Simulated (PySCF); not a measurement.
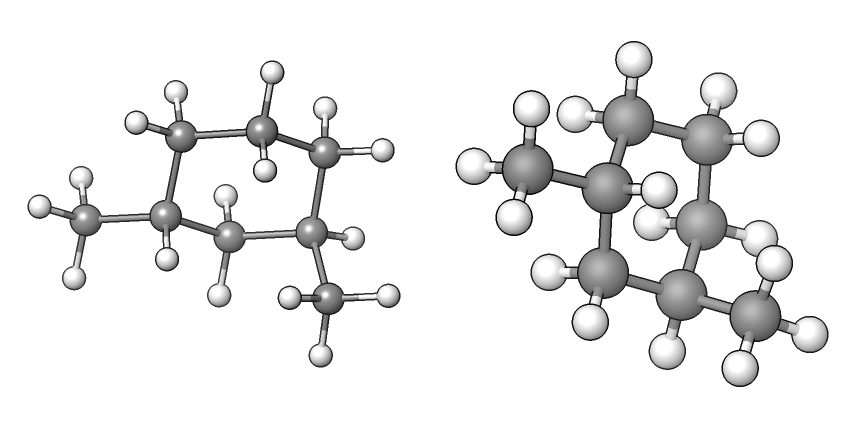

The picture comes from a calculation with PySCF.

Both panels show the same species. Colours: carbon grey, hydrogen white.

Description:

Formula C8H16. As SMILES it reads `C[C@@H]1CCC[C@@H](C)C1`. Independent rings (smallest set): 1 of 6 members. The point group is C1. Coordination: 8 C tetrahedral.

Cost: the PBE0-D3(BJ)/def2-SVP geometry optimisation behind this (24 atoms in its input) took 60 s on one thread (processor not recorded).
